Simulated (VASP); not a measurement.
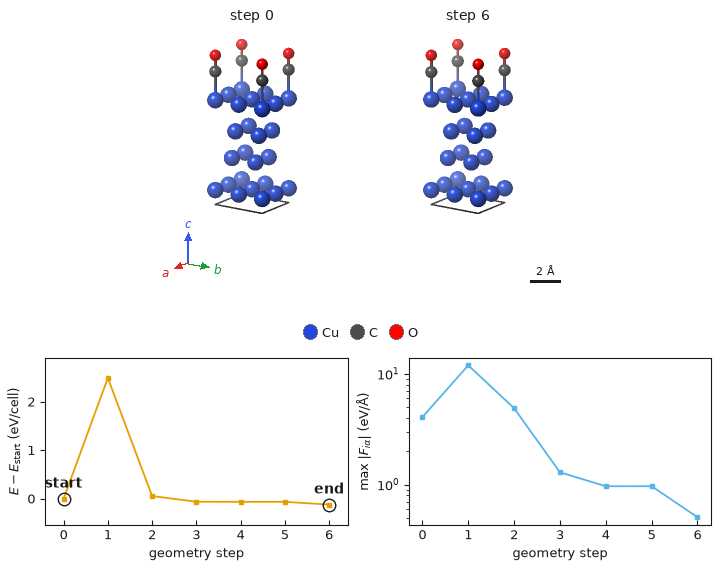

First and last geometry of a relaxation of a slab of composition Cu16CO, with the history of the run. A ball-and-stick model of the cell of the calculation, outlined in the plane, without the vacuum, seen slightly off an axis.

The run lets the atoms move in a fixed cell. 8 atoms are held fixed.

Level of theory: Kohn-Sham DFT of a periodic cell, PBE with D3, VASP PAW PBE potentials, recommended (VASP).

Input
```
SYSTEM = Cu16CO
PREC = Accurate
ENCUT = 400
EDIFF = 1E-6
ISMEAR = 1
SIGMA = 0.1
LREAL = Auto
LASPH = .True.
NELM = 80
ALGO = Normal
ISIF = 2
LWAVE = .False.
LCHARG = .False.
GGA = PE
IVDW = 11
IBRION = 2
NSW = 120
EDIFFG = -0.03
ISYM = 0
KPAR = 4
```

Run as
```bash
cat potpaw_PBE.64/Cu/POTCAR potpaw_PBE.64/C/POTCAR potpaw_PBE.64/O/POTCAR > POTCAR
mpirun -np 4 vasp_std > vasp.out
```

> What do the curves and the structures tell?

The run was cut off at its time limit before the relaxation converged, so the last structure is only a point on the way. The energy falls by 0.122 eV per cell of the calculation in 6 geometry steps. The largest force component goes from 4.1 to 0.51 eV/Å. A Cu atom moves most: 0.046 Å along the normal (+c). Largest moves by element: Cu 0.046 Å, C 0.037 Å, O 0.003 Å. The cell doesn't change. Some distances before and after: C–Cu 1.997 → 1.914 Å, Cu–Cu 2.553 → 2.590 Å, C–O 1.127 → 1.161 Å, Cu–Cu 2.553 → 2.544 Å. At step 1 the optimiser overshot: the energy rose above the start, and later steps came back.

```
step  E − E(0), meV/atom  largest force component, eV/Å
   0                0.00                         4.0700
   1              138.27                        11.9395
   2                3.02                         4.8932
   3               -3.49                         1.2900
   4               -3.60                         0.9648
   5               -3.60                         0.9653
   6               -6.76                         0.5062
```

Cost: the PBE+D3 relaxation behind this (18 atoms in its input) was stopped at its time limit after 71 min of wall time on 4 MPI ranks of Intel Xeon Platinum 8259CL (Skylake/Cascade Lake). The host was shared with other jobs, which can slow a run.
